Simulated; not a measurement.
# C6H10O (cyclohexanone) at MP2/6-31G(d) (spherical functions)

Aim: the vertical ionisation energy of C6H10O (cyclohexanone) at MP2/6-31G* (spherical functions), from 2 runs. 

The results are computed with an electronic-structure code.

33 further runs of the same task are left out: 33 set aside as unsound or not needed. Runs told in other sessions of the task aren't counted.

## 1. The molecule

C6H10O has 17 atoms, charge 0, and is taken as a singlet. As SMILES, `O=C1CCCCC1`. The coordinates come from a PBE0-D4/def2-TZVP relaxation. This is one conformer, not always the lowest.

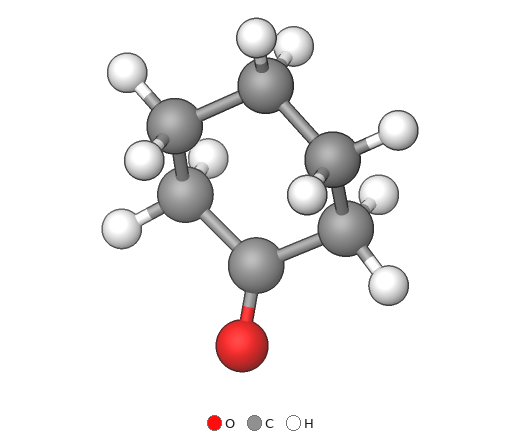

The structure, seen from a chosen angle (oxygen red, carbon grey, hydrogen white).

## 2. A single-point energy at MP2/6-31G(d) (spherical functions)

The input, job.yaml:

```yaml
crystal:
  periodic: [false, false, false]
  atoms:
    - {symbol: O, position_ang: [-0.688980, -1.981580, 1.698320]}
    - {symbol: C, position_ang: [-0.265860, -0.999910, 1.139070]}
    - {symbol: C, position_ang: [1.078440, -0.974660, 0.452940]}
    - {symbol: C, position_ang: [0.976690, -0.415130, -0.966520]}
    - {symbol: C, position_ang: [0.269800, 0.931650, -0.985130]}
    - {symbol: C, position_ang: [-1.113500, 0.831050, -0.360470]}
    - {symbol: C, position_ang: [-1.044760, 0.291180, 1.068550]}
    - {symbol: H, position_ang: [1.498350, -1.981190, 0.472940]}
    - {symbol: H, position_ang: [1.734870, -0.324620, 1.046420]}
    - {symbol: H, position_ang: [1.976170, -0.334130, -1.402140]}
    - {symbol: H, position_ang: [0.421220, -1.123770, -1.591590]}
    - {symbol: H, position_ang: [0.193140, 1.302060, -2.011200]}
    - {symbol: H, position_ang: [0.868190, 1.665940, -0.431230]}
    - {symbol: H, position_ang: [-1.611020, 1.804580, -0.362010]}
    - {symbol: H, position_ang: [-1.736040, 0.162420, -0.966110]}
    - {symbol: H, position_ang: [-2.033920, 0.124730, 1.497130]}
    - {symbol: H, position_ang: [-0.522810, 1.021380, 1.701040]}
basis:
  gaussian:
    orbitals: 6-31G_st_-spherical.json
correlation:
  method: mp2
  frozen_orbitals: {C: 1, H: 0, O: 1}
accuracy: high
```

The basis set 6-31G* is read from a file made from the Basis Set Exchange's data (not shown).

The run is started by

```
$ dft run job.yaml --threads 1 --pin off --max-ram 3480MiB --events-out events.jsonl --progress --plain --runs-dir runs
```

The log of the run:

```text
Warning: RAYON_NUM_THREADS=1 ignored (pool sized by the plan → 1); use --threads N
Functional definition: HF
  name "HF"
  exchange = exact_x
  correlation = 0
3058 factors; integrals over basis functions are off by at most 3.6e-9 eV
mean field evaluation 1: about -8373.8920 eV, gradient 4.2e1 eV
mean field evaluation 2: about -8373.8943 eV, gradient 4.2e1 eV
mean field evaluation 4: about -8378.3728 eV, gradient 5.8e0 eV
mean field evaluation 8: about -8378.4809 eV, gradient 5.2e-1 eV
mean field -8378.48296830 eV, -307.9035699454 hartree, gradient 1.5e-8 eV, S^2 0.000000; 0 other end points of the search recorded, 0 dependent functions left out
7 core orbitals not correlated: weight in the atoms' cores, before any rotation towards them, 1.000 or more for the frozen orbitals, at most 0.000 for the correlated occupied ones
reference -8378.48296830 eV, -307.9035699454 hartree; 20, 20 occupied and 91, 91 virtual orbitals, 3058 factors
second order -25.55162322 eV of doubles, -0.00000000 eV of singles
Total energy: -8404.03459152 eV, -308.8425747791 hartree
```

Wall time 12 s (1 thread of AMD EPYC 7R43 (Zen 3), shared host); peak memory 0.48 GiB.

## 3. The doublet cation at the same level

The input, molecule.yaml:

```yaml
crystal:
  periodic: [false, false, false]
  atoms:
    - symbol: O
      position_ang: [-0.688980, -1.981580, 1.698320]
    - symbol: C
      position_ang: [-0.265860, -0.999910, 1.139070]
    - symbol: C
      position_ang: [1.078440, -0.974660, 0.452940]
    - symbol: C
      position_ang: [0.976690, -0.415130, -0.966520]
    - symbol: C
      position_ang: [0.269800, 0.931650, -0.985130]
    - symbol: C
      position_ang: [-1.113500, 0.831050, -0.360470]
    - symbol: C
      position_ang: [-1.044760, 0.291180, 1.068550]
    - symbol: H
      position_ang: [1.498350, -1.981190, 0.472940]
    - symbol: H
      position_ang: [1.734870, -0.324620, 1.046420]
    - symbol: H
      position_ang: [1.976170, -0.334130, -1.402140]
    - symbol: H
      position_ang: [0.421220, -1.123770, -1.591590]
    - symbol: H
      position_ang: [0.193140, 1.302060, -2.011200]
    - symbol: H
      position_ang: [0.868190, 1.665940, -0.431230]
    - symbol: H
      position_ang: [-1.611020, 1.804580, -0.362010]
    - symbol: H
      position_ang: [-1.736040, 0.162420, -0.966110]
    - symbol: H
      position_ang: [-2.033920, 0.124730, 1.497130]
    - symbol: H
      position_ang: [-0.522810, 1.021380, 1.701040]
basis:
  gaussian: {orbitals: 6-31G_st_-spherical.json}
total_charge: 1
magnetization: {spin_polarized: true, initial_magnetization: 1}
correlation: {method: mp2, frozen_orbitals: {C: 1, H: 0, O: 1}}
accuracy: high
```

The basis set 6-31G* is read from a file made from the Basis Set Exchange's data (not shown).

The run is started by

```
$ dft run molecule.yaml --threads 1 --pin off --max-ram 3480MiB --events-out events.jsonl --progress --plain --runs-dir runs
```

The log of the run:

```text
Warning: RAYON_NUM_THREADS=1 ignored (pool sized by the plan → 1); use --threads N
Functional definition: HF
  name "HF"
  exchange = exact_x
  correlation = 0
3058 factors; integrals over basis functions are off by at most 3.6e-9 eV
mean field evaluation 1: about -8363.5501 eV, gradient 3.2e1 eV
mean field evaluation 2: about -8363.5531 eV, gradient 3.2e1 eV
mean field evaluation 4: about -8369.3930 eV, gradient 5.7e0 eV
mean field evaluation 8: about -8370.4851 eV, gradient 5.5e-1 eV
mean field evaluation 16: about -8370.4928 eV, gradient 2.2e-8 eV
mean field -8370.49277385 eV, -307.6099357153 hartree, gradient 2.2e-8 eV, S^2 0.773124; 0 other end points of the search recorded, 0 dependent functions left out
7 core orbitals not correlated: weight in the atoms' cores, before any rotation towards them, 1.000 or more for the frozen orbitals, at most 0.000 for the correlated occupied ones
reference -8370.49277385 eV, -307.6099357153 hartree; 20, 19 occupied and 91, 92 virtual orbitals, 3058 factors
second order -24.20064895 eV of doubles, -0.00000000 eV of singles
Total energy: -8394.69342280 eV, -308.4992931603 hartree
```

Run time: 18 s. Hardware: 1 thread of AMD EPYC 7R43 (Zen 3), shared host; peak memory 0.61 GiB.

## 4. Summary of results

Level: MP2/6-31G* (spherical functions), 7 core orbitals frozen.

| quantity | value |
| --- | --- |
| singlet C6H10O: total energy | -308.84257 Eh |
| singlet C6H10O: correlation energy (7 core orbitals frozen) | -939.0 mEh |
| doublet cation: total energy | -308.49929 Eh |
| doublet cation: correlation energy (7 core orbitals frozen) | -889.4 mEh |
| doublet cation: ⟨S²⟩ of the reference determinant | 0.773 |
| vertical ionisation energy (to the doublet cation) | 9.341 eV |

In words: The vertical ionisation energy comes to 9.34 eV (215 kcal/mol).
